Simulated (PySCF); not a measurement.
**C5H2F4O2: density, localisation and related maps**

```yaml
atoms:
  - { symbol: O, position_ang: [2.5626, -0.1654, 1.5491] }
  - { symbol: C, position_ang: [1.6655, -0.1340, 0.7732] }
  - { symbol: O, position_ang: [0.5565, -0.9240, 0.8528] }
  - { symbol: C, position_ang: [-0.3381, -0.6520, -0.2003] }
  - { symbol: C, position_ang: [-1.6700, -0.1280, 0.3820] }
  - { symbol: F, position_ang: [-2.5139, 0.1912, -0.6076] }
  - { symbol: F, position_ang: [-1.4901, 0.9666, 1.1186] }
  - { symbol: F, position_ang: [-2.2759, -1.0353, 1.1407] }
  - { symbol: C, position_ang: [0.3246, 0.3928, -1.0453] }
  - { symbol: C, position_ang: [1.4793, 0.6986, -0.4590] }
  - { symbol: F, position_ang: [2.3835, 1.5747, -0.8477] }
  - { symbol: H, position_ang: [-0.5655, -1.5808, -0.7413] }
  - { symbol: H, position_ang: [-0.1229, 0.7960, -1.9330] }
```

Geometry: GFN2-xTB.

All numbers below come from PBE0/pcSseg-1, SCF density, gas phase, non-relativistic (PySCF 2.14.0).

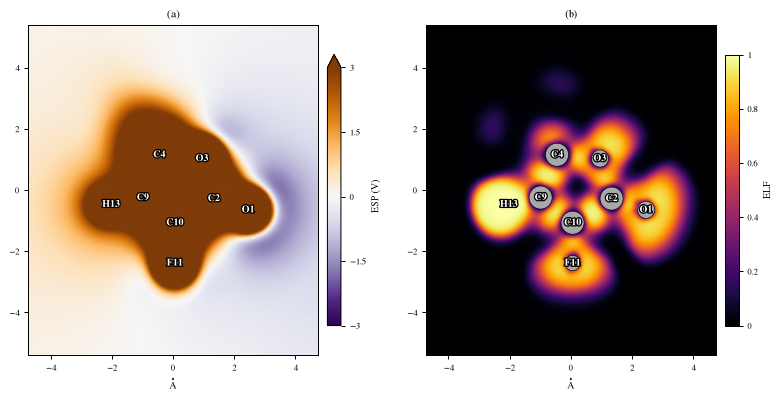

Figure 1. (a) molecular electrostatic potential; (b) electron localisation function on the plane of atoms O1, C2 and O3. Grey discs cover the atomic cores in the ELF map.

Q: What do the fields say about this system?

A: The section cuts through O, C, F and H sites. C–O (1.19 Å): the ELF peaks at about 0.85 between the atoms; a short, multiple covalent bond. C–F (1.32 Å): the ELF peaks at about 0.85 between the atoms: a polar covalent bond. C–C (1.33 Å): the ELF peaks at about 0.90 between the atoms (a multiple bond). C–H (1.07 Å): the ELF climbs to about 1 towards the hydrogen, as it does in any bond to H: an ordinary covalent bond to hydrogen. C–O (1.36 Å): the ELF peaks at about 0.85 between the atoms (a polar covalent bond). The ELF also peaks beside F11, O1 and O3, away from the bonds: lone-pair regions. In this plane, outside the dense part of the molecule, the potential is most negative (−1.7 V) near O1.

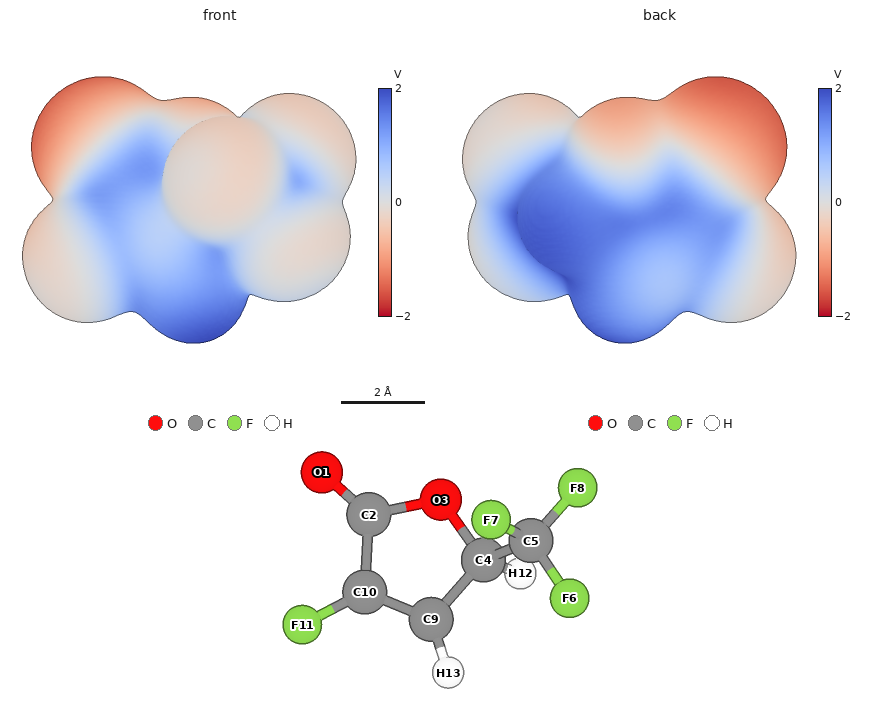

Figure 2. The molecular electrostatic potential painted on the density surface at 0.002 e/bohr³, seen from the front and from behind; red is negative and blue positive. The bare structure is drawn below in the same view.

Q: Which sites attract a positive test charge, and which a negative one?

A: A positive charge is drawn to the negative regions and a negative charge to the positive ones. The most negative region (about −1.5 V) lies over O1, the most positive (about +1.9 V) over C4, C5, C9 and H13. O1 is a likely acceptor of a hydrogen bond.

Q: How polar is the molecule by this calculation?

A: Its dipole moment is 3.95 D.

Time and hardware: the PBE0/pcSseg-1 NMR shielding run behind this (13 atoms in its input) took 37 s (wall time) on one thread of Arm Neoverse V1, with a peak memory of 0.85 GiB. The host was shared with other jobs.
